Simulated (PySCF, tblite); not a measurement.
# C₄H₁₅BSSi₂: geometry, infrared bands and NMR shifts

Aim: predict the infrared bands and NMR shifts of C₄H₁₅BSSi₂ (`CC[Si@@H](C)CBS[SiH3]`).

Computed with tblite 0.8.0 and PySCF 2.14.0, with density-fitted response routines of our own, on a single molecule in the gas phase. Atoms are numbered from 0 throughout.

## (1) Starting geometry

23 atoms, charge 0, multiplicity 1; geometry from: force field or distance geometry start.

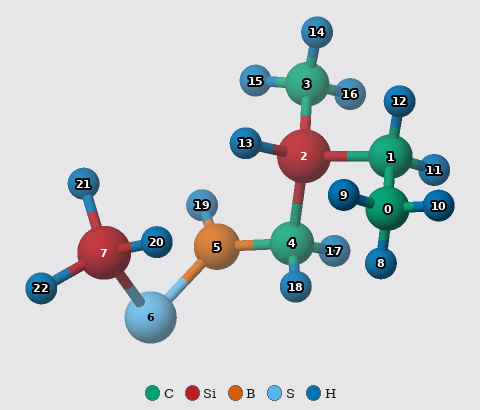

As it starts; carbon teal, silicon red, boron orange, sulfur blue, hydrogen blue, atoms numbered; sticks join atoms by distance.

## (2) Optimising the geometry with GFN2-xTB

The job: settings as JSON, then the geometry in Å.

```
{"job": {"kind": "relax", "xc": "GFN2-xTB", "basis": "xTB"}, "charge": 0, "multiplicity": 1}
C     -2.059500     1.985800    -0.275400
C     -2.273500     0.576500     0.237900
Si    -0.620700    -0.318000     0.458400
C     -0.935100    -1.952100     1.276900
C      0.165300    -0.584100    -1.210100
B      1.605500    -1.220800    -1.042400
S      3.134100    -0.333100    -1.712500
Si     3.441900     0.743500     0.129900
H     -1.599100     1.966400    -1.281800
H     -1.426700     2.568200     0.423000
H     -3.055200     2.495100    -0.352200
H     -2.906800    -0.005400    -0.458200
H     -2.782800     0.612900     1.243600
H      0.254300     0.496700     1.305000
H     -1.451800    -1.784900     2.256100
H      0.030600    -2.469500     1.478200
H     -1.569800    -2.587400     0.635200
H     -0.468400    -1.270600    -1.819900
H      0.253400     0.393900    -1.736000
H      1.738000    -2.269600    -0.508300
H      2.323800     1.690100     0.331500
H      3.492500    -0.201600     1.254200
H      4.705000     1.495000     0.061700
```

The run is started by

```sh
$ OMP_NUM_THREADS=1 python probes_run.py task.json out
```

One launch serves the whole session: the jobs run in the order shown.

Standard output:

```text
step      E/eV     max force
  0    -657.50517    1.893
  1    -657.67521    0.867
  2    -657.74435    0.458
  3    -657.76922    0.317
  4    -657.78827    0.250
  5    -657.79885    0.282
  6    -657.81091    0.284
  7    -657.82081    0.298
  8    -657.82877    0.247
  9    -657.83325    0.154
 10    -657.83637    0.135
 11    -657.83931    0.141
 12    -657.84278    0.178
 13    -657.84627    0.149
 14    -657.84893    0.133
 15    -657.85081    0.115
 16    -657.85280    0.129
 17    -657.85519    0.140
 18    -657.85749    0.107
 19    -657.85911    0.075
 20    -657.86018    0.075
 21    -657.86116    0.079
 22    -657.86241    0.089
 23    -657.86394    0.077
 24    -657.86559    0.077
 25    -657.86735    0.099
 26    -657.86936    0.106
 27    -657.87160    0.119
 28    -657.87370    0.117
 29    -657.87530    0.085
 30    -657.87647    0.073
 31    -657.87760    0.088
 32    -657.87906    0.124
 33    -657.88109    0.153
 34    -657.88387    0.144
 35    -657.88745    0.158
 36    -657.89193    0.184
 37    -657.89735    0.187
 38    -657.90128    0.369
 39    -657.90620    0.307
 40    -657.91488    0.182
 41    -657.92794    0.310
 42    -657.93773    0.292
 43    -657.95219    0.380
 44    -657.96782    0.327
 45    -657.98019    0.298
 46    -657.99631    0.213
 47    -658.00885    0.242
 48    -658.02082    0.203
 49    -658.03258    0.237
 50    -658.04206    0.288
 51    -658.05044    0.374
 52    -658.06076    0.297
 53    -658.07352    0.229
 54    -658.08041    0.254
 55    -658.08699    0.174
 56    -658.08986    0.110
 57    -658.09227    0.096
 58    -658.09459    0.151
 59    -658.09802    0.183
 60    -658.10209    0.160
 61    -658.10562    0.128
 62    -658.10803    0.099
 63    -658.10994    0.099
 64    -658.11186    0.154
 65    -658.11397    0.150
 66    -658.11602    0.101
 67    -658.11793    0.111
 68    -658.11984    0.104
 69    -658.12169    0.109
 70    -658.12341    0.097
 71    -658.12479    0.061
 72    -658.12586    0.069
 73    -658.12687    0.066
 74    -658.12809    0.079
 75    -658.12952    0.099
 76    -658.13109    0.100
 77    -658.13278    0.083
 78    -658.13458    0.102
 79    -658.13630    0.097
 80    -658.13765    0.068
 81    -658.13862    0.077
 82    -658.13945    0.072
 83    -658.14027    0.066
 84    -658.14110    0.062
 85    -658.14188    0.070
 86    -658.14257    0.079
 87    -658.14318    0.066
 88    -658.14379    0.057
 89    -658.14444    0.062
 90    -658.14514    0.063
 91    -658.14587    0.075
 92    -658.14657    0.075
 93    -658.14718    0.066
 94    -658.14774    0.058
 95    -658.14837    0.064
 96    -658.14912    0.077
 97    -658.14992    0.084
 98    -658.15060    0.079
 99    -658.15102    0.044
100    -658.15122    0.031
101    -658.15134    0.034
102    -658.15148    0.044
103    -658.15167    0.043
104    -658.15189    0.031
105    -658.15208    0.028
106    -658.15226    0.026
107    -658.15243    0.033
108    -658.15260    0.033
109    -658.15274    0.024
110    -658.15287    0.030
111    -658.15304    0.040
112    -658.15336    0.072
113    -658.15390    0.098
114    -658.15463    0.096
115    -658.15530    0.052
116    -658.15574    0.045
117    -658.15603    0.047
118    -658.15639    0.052
119    -658.15705    0.040
120    -658.15741    0.035
121    -658.15774    0.036
122    -658.15802    0.047
123    -658.15835    0.041
124    -658.15862    0.037
125    -658.15887    0.037
126    -658.15915    0.037
127    -658.15954    0.050
128    -658.16013    0.054
129    -658.16108    0.096
130    -658.16213    0.089
131    -658.16404    0.098
132    -658.16568    0.125
133    -658.16753    0.079
134    -658.16844    0.097
135    -658.16980    0.067
136    -658.17104    0.077
137    -658.17220    0.095
138    -658.17346    0.066
139    -658.17438    0.054
140    -658.17352    0.150
141    -658.17558    0.063
142    -658.17601    0.058
143    -658.17698    0.035
144    -658.17724    0.039
145    -658.17767    0.044
146    -658.17795    0.039
147    -658.17836    0.035
148    -658.17875    0.026
149    -658.17904    0.029
150    -658.17930    0.032
151    -658.17962    0.042
152    -658.18002    0.043
153    -658.18048    0.035
154    -658.18093    0.033
155    -658.18130    0.033
156    -658.18159    0.032
157    -658.18185    0.029
158    -658.18212    0.034
159    -658.18243    0.042
160    -658.18280    0.040
161    -658.18318    0.036
162    -658.18339    0.028
163    -658.18352    0.018
164    -658.18363    0.018
165    -658.18373    0.018
166    -658.18384    0.024
167    -658.18396    0.026
168    -658.18408    0.024
169    -658.18418    0.019
170    -658.18425    0.019
171    -658.18434    0.018
172    -658.18445    0.024
173    -658.18456    0.026
174    -658.18465    0.023
175    -658.18473    0.018
176    -658.18480    0.018
177    -658.18490    0.022
178    -658.18500    0.024
179    -658.18510    0.021
180    -658.18517    0.021
181    -658.18524    0.024
182    -658.18531    0.018
183    -658.18537    0.013
184    -658.18541    0.012
185    -658.18545    0.013
186    -658.18548    0.013
187    -658.18550    0.012
188    -658.18552    0.011
189    -658.18554    0.011
190    -658.18556    0.013
191    -658.18558    0.014
192    -658.18561    0.014
193    -658.18564    0.016
194    -658.18569    0.019
195    -658.18575    0.023
196    -658.18583    0.025
197    -658.18594    0.026
198    -658.18610    0.030
199    -658.18632    0.033
200    -658.18661    0.037
201    -658.18690    0.037
202    -658.18715    0.037
203    -658.18738    0.035
204    -658.18759    0.034
205    -658.18772    0.033
206    -658.18782    0.031
207    -658.18790    0.017
208    -658.18795    0.014
209    -658.18799    0.013
210    -658.18803    0.012
211    -658.18806    0.009
```

Step by step: (not every step is listed)

```
step  energy from step 0 (eV)  largest force (eV/Å)
   0                   0.0000                1.8926
   1                  -0.1700                0.8671
   2                  -0.2392                0.4575
   3                  -0.2640                0.3165
   4                  -0.2831                0.2505
   5                  -0.2937                0.2822
   6                  -0.3057                0.2835
   7                  -0.3156                0.2979
   8                  -0.3236                0.2473
  27                  -0.3664                0.1195
  46                  -0.4911                0.2131
  65                  -0.6088                0.1501
  84                  -0.6359                0.0616
 103                  -0.6465                0.0427
 122                  -0.6528                0.0474
 141                  -0.6704                0.0628
 160                  -0.6776                0.0403
 179                  -0.6799                0.0209
 198                  -0.6809                0.0296
 206                  -0.6826                0.0311
 207                  -0.6827                0.0171
 208                  -0.6828                0.0142
 209                  -0.6828                0.0127
 210                  -0.6829                0.0116
 211                  -0.6829                0.0090
```

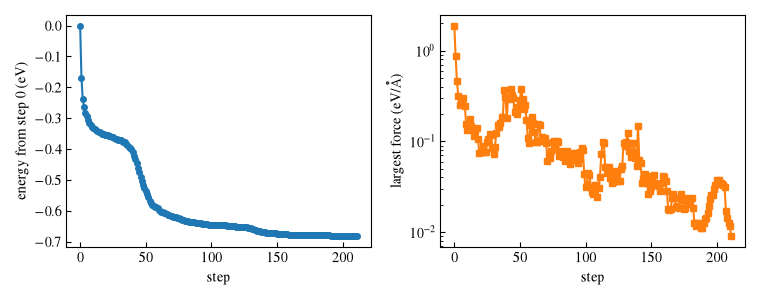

Energy and largest force along the relaxation.

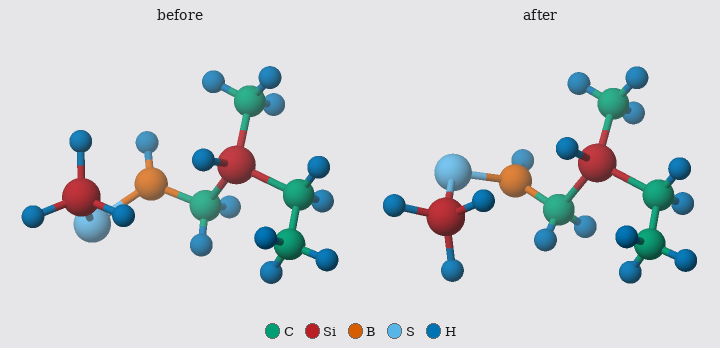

The geometry before (left) and after (right).

Close pairs (by a distance rule), those that changed most:

| bond | before (Å) | after (Å) | change (Å) |
| --- | --- | --- | --- |
| B5–S6 | 1.890 | 1.774 | -0.116 |
| Si2–C4 | 1.863 | 1.922 | +0.059 |
| Si2–C3 | 1.854 | 1.899 | +0.045 |
| C1–H12 | 1.128 | 1.091 | -0.037 |
| C3–H14 | 1.120 | 1.086 | -0.034 |
| C0–H10 | 1.121 | 1.089 | -0.032 |
| C3–H15 | 1.114 | 1.085 | -0.028 |
| C4–B5 | 1.584 | 1.557 | -0.027 |

The final coordinates are the input of the step that follows.

## (3) Harmonic vibrations with GFN2-xTB

The job: settings as JSON, then the geometry in Å.

```
{"job": {"kind": "ir", "xc": "GFN2-xTB", "basis": "xTB"}, "charge": 0, "multiplicity": 1}
C     -2.028688     1.996827    -0.100066
C     -2.228967     0.559646     0.369268
Si    -0.601559    -0.411666     0.607166
C     -0.991948    -2.188977     1.151499
C      0.379549    -0.417805    -1.045990
B      1.537874    -1.455127    -0.970620
S      3.182551    -1.089316    -0.413852
Si     3.350682     1.039957    -0.133741
H     -1.534620     2.020809    -1.068462
H     -1.414617     2.548955     0.607560
H     -2.983859     2.511145    -0.194859
H     -2.874705     0.042481    -0.342857
H     -2.770042     0.570748     1.316120
H      0.201267     0.251326     1.655802
H     -1.596771    -2.207619     2.052933
H     -0.076548    -2.735742     1.354607
H     -1.530724    -2.731957     0.380195
H     -0.328460    -0.674301    -1.835439
H      0.714166     0.603729    -1.230385
H      1.352340    -2.582939    -1.227964
H      3.146495     1.698546    -1.420481
H      2.373516     1.498388     0.846289
H      4.718315     1.179876     0.338126
```

Standard output:

```text
mode    cm-1     km/mol
  1      11.8      0.65
  2      49.0      1.09
  3      66.1      0.71
  4      69.5      1.60
  5     119.1      0.34
  6     124.9      0.24
  7     126.8      0.06
  8     141.4      1.13
  9     166.2      1.06
 10     191.6      3.31
 11     239.1      2.25
 12     252.3      1.45
 13     295.3      5.71
 14     342.3      1.99
 15     494.6     47.69
 16     529.1     57.36
 17     566.9     40.82
 18     610.6     25.48
 19     626.7     68.77
 20     633.1     74.94
 21     680.5     22.50
 22     698.5     25.19
 23     721.9      9.50
 24     737.6     40.10
 25     760.5    165.71
 26     764.0    356.89
 27     775.1    128.10
 28     776.1    171.69
 29     812.3    164.74
 30     829.3    144.70
 31     835.2    196.35
 32     965.7     26.74
 33     979.8     25.35
 34    1021.6     11.31
 35    1049.4    116.60
 36    1077.8     14.79
 37    1105.7    135.36
 38    1133.7    266.23
 39    1243.3      3.28
 40    1293.4      6.45
 41    1372.6     17.40
 42    1417.3      0.11
 43    1463.6      1.31
 44    1480.7      0.13
 45    1485.5      0.35
 46    1486.8      0.84
 47    1511.1      2.21
 48    1514.3      3.73
 49    2141.2    294.64
 50    2289.5    262.89
 51    2310.8    188.31
 52    2355.3    186.74
 53    2633.4    105.95
 54    2966.0     18.28
 55    2968.8     68.43
 56    2974.7     17.30
 57    2986.8     32.13
 58    3013.1     62.30
 59    3030.2     48.86
 60    3035.7     23.08
 61    3036.9     30.69
 62    3043.8     32.37
 63    3048.7     24.26
```

The strongest bands and the atoms that carry them (share of the mass-weighted mode):

```csv
cm⁻¹,km/mol,atoms
764,356.9,"H20 31 %, H22 28 %, H21 22 %"
776,171.7,"H21 37 %, H20 33 %, H22 14 %"
835,196.3,"H14 29 %, H15 27 %, C3 14 %, Si2 13 %"
1134,266.2,"B5 38 %, H19 35 %, H17 12 %"
2141,294.6,H13 97 %
2290,262.9,H20 92 %
2311,188.3,H21 92 %
2355,186.7,H22 97 %
```

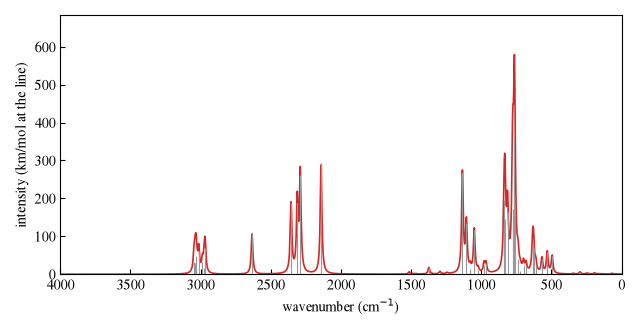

The infrared spectrum from these modes, unscaled. Lines are broadened to a width of 14 cm⁻¹ (Lorentzian).

## (4) NMR shieldings: PBE0/pcSseg-1

Same as in step 3 but for these lines:

```diff
@@ -1,2 +1,2 @@
-{"job": {"kind": "ir", "xc": "GFN2-xTB", "basis": "xTB"}, "charge": 0, "multiplicity": 1}
+{"job": {"kind": "nmr", "xc": "PBE0", "basis": "pcSseg-1"}, "charge": 0, "multiplicity": 1}
 C     -2.028688     1.996827    -0.100066
```

With the program's defaults for keys left out, this is: GIAO PBE0/pcSseg-1 NMR shielding, non-relativistic, gas phase.

Standard output:

```text
coarse grid: 19608 points
cycle   1  E = -1162.7390293827  dE =  3.535e-01  |g| = 5.450e-01  |ddm| = 4.163e+00
cycle   2  E = -1162.7239413019  dE =  1.509e-02  |g| = 5.969e-01  |ddm| = 1.062e+00
cycle   3  E = -1162.8187425029  dE = -9.480e-02  |g| = 3.631e-02  |ddm| = 5.851e-01
cycle   4  E = -1162.8189807068  dE = -2.382e-04  |g| = 2.472e-02  |ddm| = 8.631e-02
cycle   5  E = -1162.8191632989  dE = -1.826e-04  |g| = 4.401e-03  |ddm| = 3.647e-02
cycle   6  E = -1162.8191678311  dE = -4.532e-06  |g| = 1.292e-03  |ddm| = 5.893e-03
final grid: 172224 points
cycle   7  E = -1162.8649102540  dE = -4.326e-05  |g| = 9.677e-03  |ddm| = 3.250e-02
cycle   8  E = -1162.8648985616  dE =  1.169e-05  |g| = 1.161e-02  |ddm| = 1.923e-02
cycle   9  E = -1162.8649341366  dE = -3.558e-05  |g| = 6.817e-04  |ddm| = 1.168e-02
cycle  10  E = -1162.8649342625  dE = -1.259e-07  |g| = 2.675e-04  |ddm| = 1.229e-03
cycle  11  E = -1162.8649342820  dE = -1.950e-08  |g| = 4.274e-05  |ddm| = 2.969e-04
cycle  12  E = -1162.8649342824  dE = -4.025e-10  |g| = 1.832e-05  |ddm| = 6.504e-05
converged SCF energy = -1162.8649342824

GIAO shielding tensors (ppm)
atom      isotropic    diamagn.    paramagn.     s11        s22        s33       span
  0 C      176.331     247.980     -71.649    169.264    172.321    187.410     18.146
  1 C      173.908     254.674     -80.765    169.104    171.992    180.629     11.525
  2 Si     363.639     883.159    -519.520    336.920    369.450    384.548     47.628
  3 C      189.426     255.280     -65.854    185.690    190.171    192.418      6.728
  4 C      165.211     261.955     -96.744    134.533    174.531    186.569     52.036
  5 B       30.219     196.373    -166.154    -39.469      5.254    124.871    164.340
  6 S      566.038    1059.606    -493.568    287.932    678.392    731.790    443.858
  7 Si     414.888     880.180    -465.291    386.097    406.349    452.218     66.121
  8 H       30.734      32.258      -1.523     25.892     30.742     35.568      9.676
  9 H       30.771      31.344      -0.572     26.426     29.101     36.786     10.360
 10 H       30.297      28.172       2.125     24.840     27.650     38.400     13.560
 11 H       31.042      32.789      -1.748     26.500     29.983     36.642     10.142
 12 H       30.967      31.741      -0.774     25.724     29.892     37.286     11.562
 13 H       27.331      32.816      -5.484     24.218     26.760     31.016      6.798
 14 H       31.697      30.629       1.068     26.891     28.784     39.415     12.525
 15 H       31.637      31.874      -0.236     26.160     30.490     38.262     12.101
 16 H       31.572      31.788      -0.216     27.709     29.097     37.910     10.201
 17 H       30.349      34.743      -4.394     26.852     28.427     35.769      8.917
 18 H       30.387      37.275      -6.888     25.865     31.115     34.183      8.318
 19 H       24.542      30.568      -6.026     21.215     24.806     27.604      6.389
 20 H       27.049      29.882      -2.833     23.905     25.016     32.227      8.323
 21 H       26.903      31.348      -4.445     22.503     27.096     31.109      8.607
 22 H       27.246      28.698      -1.452     23.327     25.076     33.336     10.009
```

Run time: 1.9 min. Hardware: 1 thread of Arm Neoverse N1, shared host; peak memory 1.1 GiB.

Shifts follow as δ = σ(reference) − σ, with reference shieldings (ppm) from runs at the same level and on the same kind of geometry: 1H TMS 31.72, 13C TMS 186.9, 29Si TMS 349.2, 11B BF3·OEt2 100.1, 33S CS2 504. The references are single molecules in the gas phase. Atoms listed in one row are averaged.

```
        atoms                                environment  σ (ppm)  δ (ppm)  δ scaled to CDCl3
           C4                 sp3 CH2 bonded to B and Si    165.2     21.7               19.3
           C1                       sp3 CH2 bonded to Si    173.9     13.0               10.8
           C0                              methyl carbon    176.3     10.6                8.4
           C3                 methyl carbon bonded to Si    189.4     -2.5               -4.4
          H19         hydrogen on a boron bonded to C, S    24.54     7.18                  –
H20, H21, H22          hydrogen on a silicon bonded to S    27.07     4.65                  –
          H13        hydrogen on a silicon bonded to 3 C    27.33     4.39                  –
          H17  hydrogen on an sp3 CH2 bonded to B and Si    30.35     1.37               1.39
          H18  hydrogen on an sp3 CH2 bonded to B and Si    30.39     1.33               1.36
  H8, H9, H10                hydrogen on a methyl carbon    30.60     1.12               1.16
          H12        hydrogen on an sp3 CH2 bonded to Si    30.97     0.75               0.81
          H11        hydrogen on an sp3 CH2 bonded to Si    31.04     0.68               0.74
H14, H15, H16   hydrogen on a methyl carbon bonded to Si    31.64     0.08               0.18
          Si2                   silicon bonded to 3 C, H    363.6    -14.5                  –
          Si7                   silicon bonded to S, 3 H    414.9    -65.7                  –
           B5                    boron bonded to C, S, H     30.2     69.8                  –
           S6                     sulfur bonded to B, Si      566      -62                  –
```

The scaled column applies a straight-line fit of computed shieldings to shifts measured in CDCl3, with any fitted terms for Cl, Br or S neighbours (root-mean-square error 0.16 ppm for H, 1.9 ppm for C).

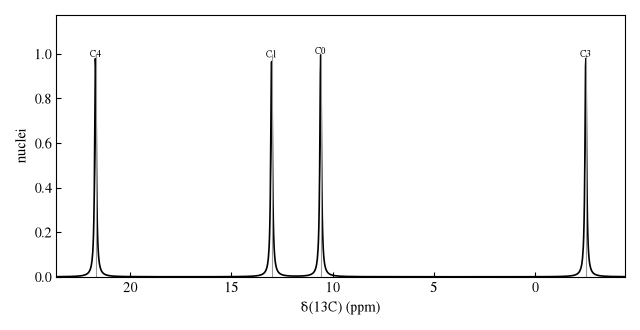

13C lines at the computed shifts, without couplings. Lines are broadened to a width of 0.10 ppm (Lorentzian).

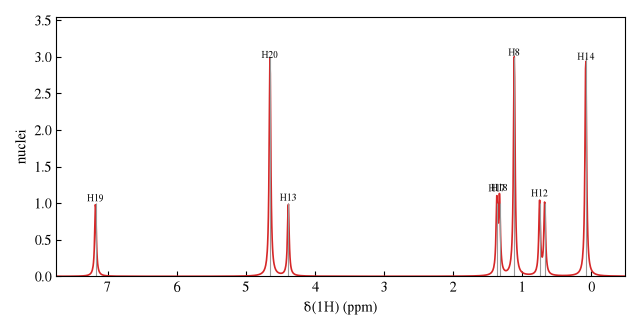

1H lines at the computed shifts, without couplings. Lines are broadened to a width of 0.03 ppm (Lorentzian).

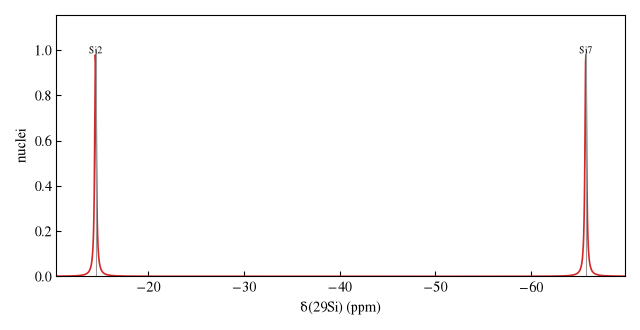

29Si lines at the computed shifts, without couplings. Lines are broadened to a width of 0.20 ppm (Lorentzian).

Charges from the same density, by scheme (e):

```
atoms  Mulliken    IAO  Hirshfeld  ESP fit
   C0     -0.29  -0.41      -0.12    -0.25
   C1     -0.57  -0.53      -0.16    -0.12
  Si2      0.78   0.93       0.38     0.67
   C3     -0.63  -0.72      -0.21    -0.91
   C4     -0.75  -0.67      -0.23    -0.43
   B5      0.16  -0.04       0.09     0.21
   S6     -0.39  -0.14      -0.11    -0.34
  Si7      0.42   0.54       0.31     0.43
```

Mulliken charges:

C0 -0.29; C1 -0.57; Si2 0.78; C3 -0.63; C4 -0.75; B5 0.16; S6 -0.39; Si7 0.42; H8 0.12; H9 0.12; H10 0.12; H11 0.14; H12 0.14; H13 -0.06; H14 0.14; H15 0.15; H16 0.14; H17 0.17; H18 0.17; H19 0.09; H20 -0.05; H21 -0.06; H22 -0.06

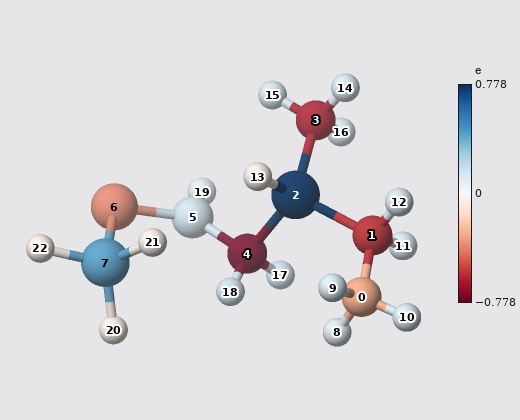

Mulliken charges, as colours on the atoms.

Mayer bond orders: C0–C1 1.06, C1–Si2 0.92, Si2–C3 0.97, Si2–C4 0.85, C4–B5 1.06, B5–S6 1.24, S6–Si7 0.92.

Orbitals, density, ELF and potential are computed afterwards from the orbital file.

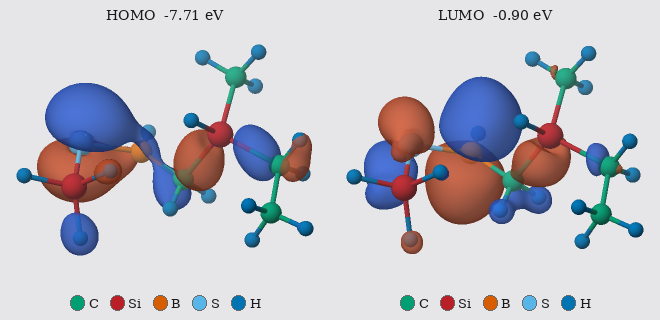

Frontier orbitals at PBE0/pcSseg-1; each surface holds 70 % of the orbital's density, blue and red mark the sign.

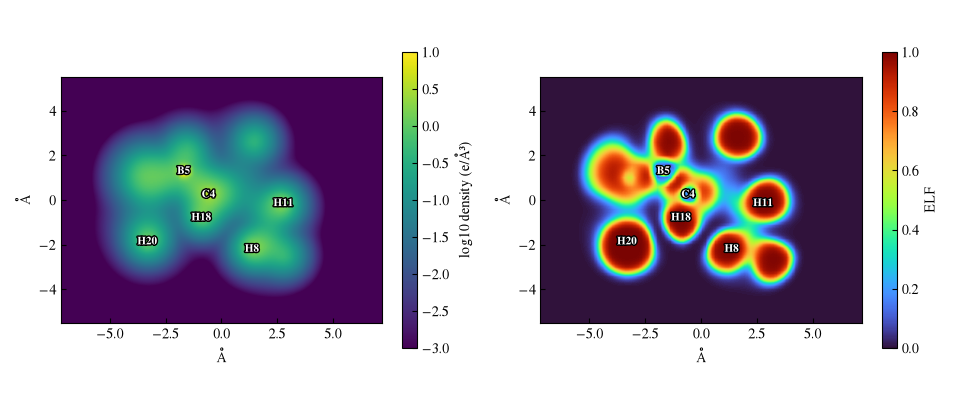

Density (left) and ELF (right) in a plane through or near 6 of the atoms.

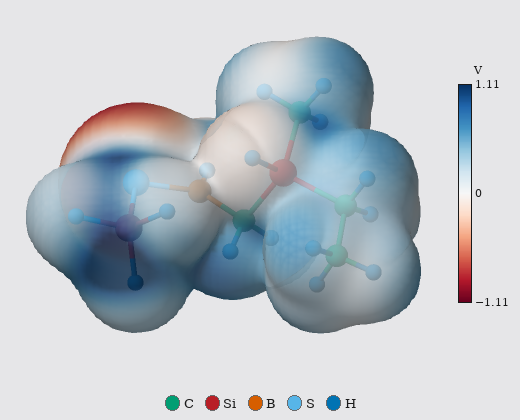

The potential that a unit positive charge feels on the 0.002 e/bohr³ surface, from -0.85 V near S6 to 1.11 V near H21.

## (5) Results

| quantity | value |
| --- | --- |
| strongest single infrared mode (GFN2-xTB) | 764 cm⁻¹, 357 km/mol |
| zero-point energy (GFN2-xTB) | 110.8 kcal/mol |
| 13C shifts against TMS (PBE0/pcSseg-1) | 21.7, 13.0, 10.6, -2.5 ppm |
| 1H shifts against TMS (PBE0/pcSseg-1, means over atoms taken as alike) | 7.18, 4.65, 4.39, 1.37, 1.33, 1.12, 0.75, 0.68, 0.08 ppm |
| 29Si shifts against TMS (PBE0/pcSseg-1) | -14.5, -65.7 ppm |
| 11B shifts against BF3·OEt2 (PBE0/pcSseg-1) | 69.8 ppm |
| 33S shifts against CS2 (PBE0/pcSseg-1) | -62 ppm |
| surface potential, least and greatest | -0.85 V and 1.11 V |

In words: The optimisation took 211 steps and gained 0.683 eV; among the close pairs (by a distance rule), B5–S6 changed most, from 1.890 to 1.774 Å. No mode is imaginary among the 63: a minimum at this level. GFN2-xTB is a fitted tight-binding method: band positions and strengths are rough. Its intensities can rank the bands wrongly. At PBE0/pcSseg-1: Shielding is most anisotropic at S6 (span 444 ppm, paramagnetic term -494 ppm). At PBE0/pcSseg-1, counted by nearest atom on the grid, the HOMO lies on S6 58 %; C4 8 %, the LUMO on B5 45 %; S6 14 %.
